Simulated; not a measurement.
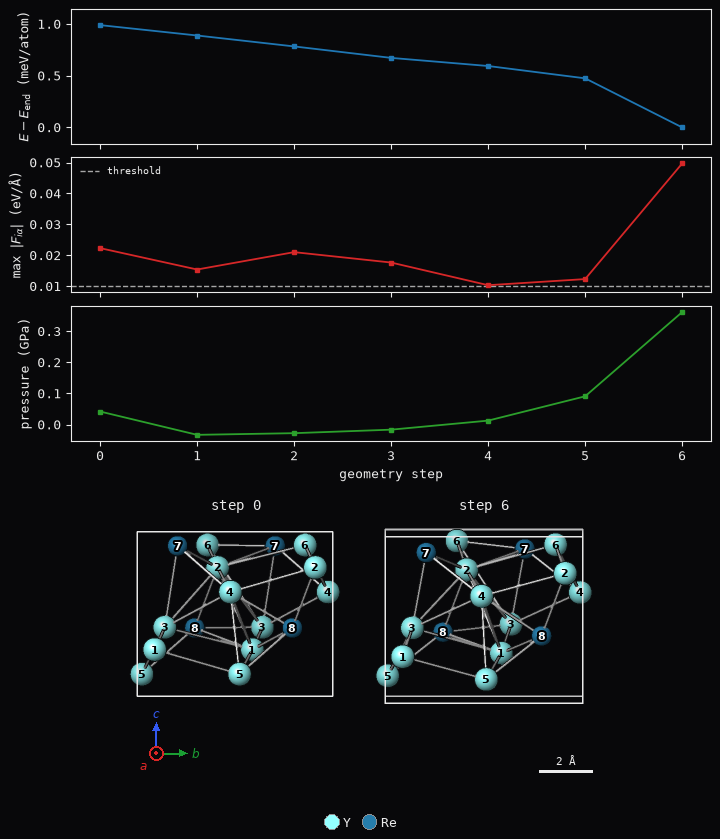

First and last geometry of a relaxation of solid Y$_{3}$Re (built on the A15_223 type), with the history of the run. A ball-and-stick model of the conventional cell (2 times the calculation's cell), seen along the a axis. Lengths and directions refer to the drawn axes.

Case: the structure that the rattled A15 type (Pm-3n, No. 223) fell into.

These are results of DFT PBE, scalar-relativistic, plane waves, PAW, not measurements. Settings: plane-wave cutoff 420 eV; k-point mesh 8 × 8 × 6; occupations gaussian; smearing width 0.1 eV; no spin polarisation; cell and atoms relaxed; force threshold 0.01 eV/Å; at most 80 steps.

Question: What do the curves and the structures tell?

Answer: The run was cut off at its time limit before the relaxation converged, so the last structure is only a point on the way. Over 6 geometry steps the energy falls by 1.0 meV per atom. Largest force component: 0.022 eV/Å at the start, 0.05 eV/Å at the end. The pressure goes from 0.04 to 0.36 GPa. The largest moves relative to the cell, 0.14 Å, are those of Re7 and Re8. Re8 goes along [1 0 −3]. Largest moves by element: Re 0.14 Å, Y 0.12 Å. Cell: a 9.343 → 9.269 Å (−0.8 %), b 7.402 → 7.476 Å (+1.0 %), c 6.282 → 6.394 Å (+1.8 %), β 97.6° → 100.8°. Volume +1.1 %. Among the contacts that change: Y3–Re7 3.183 → 2.966 Å, Y1–Y6 3.982 → 3.787 Å, Y1–Y4 3.881 → 3.776 Å, Y1–Y5 3.544 → 3.473 Å. The space group stays Cc (No. 9).

```tsv
step	E − E(0), meV/atom	largest force component, eV/Å	pressure, GPa	volume, Å³/atom
0	0.00	0.0223	0.04	26.917
1	-0.10	0.0154	-0.03	26.966
2	-0.21	0.0210	-0.03	26.985
3	-0.32	0.0177	-0.02	27.006
4	-0.40	0.0103	0.01	27.019
5	-0.51	0.0123	0.09	27.042
6	-0.99	0.0497	0.36	27.206
```

The PBE cell relaxation behind this (8 atoms in its input) was stopped at its time limit after 12 min of wall time on one thread of Intel Xeon Platinum 8375C (Ice Lake), with a peak memory of 1.2 GiB. Launch command: `dft run input.yaml --threads 1 --pin off --max-ram 2560MiB --backend cpu --events-out ev --progress --plain --runs-dir out`. The host was shared, and the program was a development build.
